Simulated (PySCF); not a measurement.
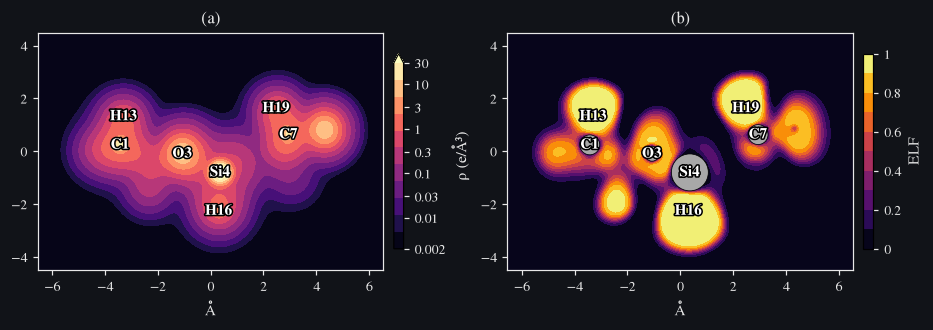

Figure 1: C5H11FO3Si. (a) electron density; (b) electron localisation function on the plane of atoms O3, Si4 and H16. Grey discs cover the atomic cores in the ELF map.

Geometry: GFN2-xTB.

Computed with PySCF, PBE0/pcSseg-1, SCF density, gas phase, non-relativistic.

```xyz
21

C     3.7535    0.2983   -0.3324
C     2.6220   -0.3503    0.4491
O     1.4009    0.2116    0.0546
Si   -0.0095    0.1412    0.7971
O    -0.8462    1.3639    0.1281
C    -2.2277    1.2481    0.0048
C    -2.6206   -0.1103   -0.5713
F    -3.9896   -0.1569   -0.7207
C    -2.1803   -1.2535    0.3401
O    -0.7926   -1.2626    0.4895
H     4.7044   -0.1405   -0.0435
H     3.7753    1.3660   -0.1331
H     3.5983    0.1484   -1.3969
H     2.7606   -0.1974    1.5246
H     2.5940   -1.4293    0.2614
H     0.0607    0.3074    2.2478
H    -2.5771    2.0462   -0.6579
H    -2.7079    1.3700    0.9840
H    -2.1780   -0.2321   -1.5665
H    -2.6701   -1.1372    1.3151
H    -2.4790   -2.2139   -0.0915
```

Question: Interpret the plot.

Answer: The plane passes through C, O, Si and H nuclei. Si–O (1.60 Å): the density is about 1.2 e/Å³ at the midpoint; the ELF peaks at about 0.85 between the atoms: a polar covalent bond. C–H (1.09 Å): ρ is about 2 e/Å³ halfway; the ELF climbs to about 1 towards the hydrogen, as it does in any bond to H; a covalent bond by its length. Si–H (1.46 Å): the density is about 0.83 e/Å³ at the midpoint; the ELF climbs to about 1 towards the hydrogen. The ELF also peaks beside O3 and F8, away from the bonds: lone-pair regions.

Cost: the PBE0/pcSseg-1 NMR shielding run behind this (21 atoms in its input) took 1.9 min (wall time) on one thread of Arm Neoverse N1, with a peak memory of 1.1 GiB. The host was shared, so the time is rough.
